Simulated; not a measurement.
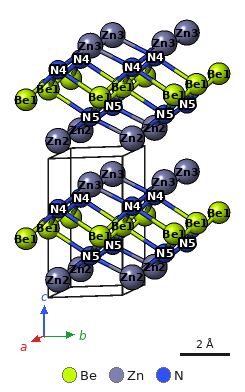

This is the input geometry for a relaxation of crystalline BeZn₂N₂ (a generated structure, set up in P-3m1). Style: ball-and-stick. Shown: the cell of the calculation, repeated 2 × 2 × 2 with one cell outlined, slightly off an axis.

Case: cell and atoms relaxed tightly for response.

Computed with DFT PBE, scalar-relativistic, plane waves, PAW.

The input:
```yaml
crystal:
  lattice:
    - [3.1487098996, 0.0, 0.0]
    - [-1.5743549498, 2.7268627622, 0.0]
    - [0.0, 0.0, 5.8216678267]
  atoms:
    - { symbol: Be, position: [0.0, 0.0, 0.5] }
    - { symbol: Zn, position: [0.6666666667, 0.3333333333, 0.173081971] }
    - { symbol: Zn, position: [0.3333333333, 0.6666666667, 0.826918029] }
    - { symbol: "N", position: [0.6666666667, 0.3333333333, 0.6855019369] }
    - { symbol: "N", position: [0.3333333333, 0.6666666667, 0.3144980631] }
basis:
  ecutwfc: 420
kpoints:
  mp_grid: { grid: [15, 15, 6] }
hamiltonian:
  xc: pbe
scf:
  occupations: { method: fermi_dirac, width: 0.15 }
output:
  forces: true
  stress: true
  eigenvalues: true
relax:
  adjacent_minimum: "off"
  f_tol: 0.001
  max_steps: 60
  cell: { stress_tol: 0.01 }
```

**Predict the outcome.**

The largest moves relative to the cell, 0.009 Å, are those of N4 and N5. N5 goes along +c. Largest moves by element: N 0.009 Å, Zn 0.001 Å. Be stays in place. The drawn cell changes as follows: a = b 3.149 → 3.141 Å (−0.2 %), c 5.822 → 5.854 Å (+0.5 %); the volume changes by +0.1 %. Some distances before and after: Be1–N4 2.114 → 2.109 Å. The space group stays P-3m1 (No. 164). The energy falls by 0.5 meV per cell of the calculation in 6 accepted moves (9 points after the start). The largest force component goes from 0.015 to 0.00047 eV/Å. The pressure goes from 0.03 to 0.00 GPa. The line search rejected the trial step at point 3 of the run. The SCF was repeated twice at an unchanged geometry on a basis and grid sized afresh for the cell, which shifted the energy by less than 0.05 meV per cell of the calculation at most.

History of the run:

```tsv
step	E − E(0), meV/atom	largest force component, eV/Å	pressure, GPa	volume, Å³/atom	note
0	0.00	0.0152	0.03	9.997	
1	-0.02	0.0280	0.00	10.001	
2	-0.07	0.0181	0.01	10.003	
3	0.05	0.0532	-0.38	10.020	rejected
4	-0.09	0.0009	0.04	9.999	
5	-0.08	0.0006	-0.02	10.004	
6	-0.08	0.0000	0.00	10.003	
7	-0.09	0.0000	0.00	10.003	same geometry, new basis
8	-0.09	0.0005	0.00	10.002	
9	-0.10	0.0005	0.00	10.002	same geometry, new basis
```

Final geometry:

```
CELL_PARAMETERS angstrom
3.14092 0.00000 0.00000
-1.57046 2.72012 0.00000
0.00000 0.00000 5.85352
ATOMIC_POSITIONS crystal
Be 0.00000 0.00000 0.50000
Zn 0.66667 0.33333 0.17319
Zn 0.33333 0.66667 0.82681
N 0.66667 0.33333 0.68402
N 0.33333 0.66667 0.31598
```

The PBE cell relaxation behind this (5 atoms in its input) took 89 s of wall time on one thread (processor not recorded). The program was a development build.
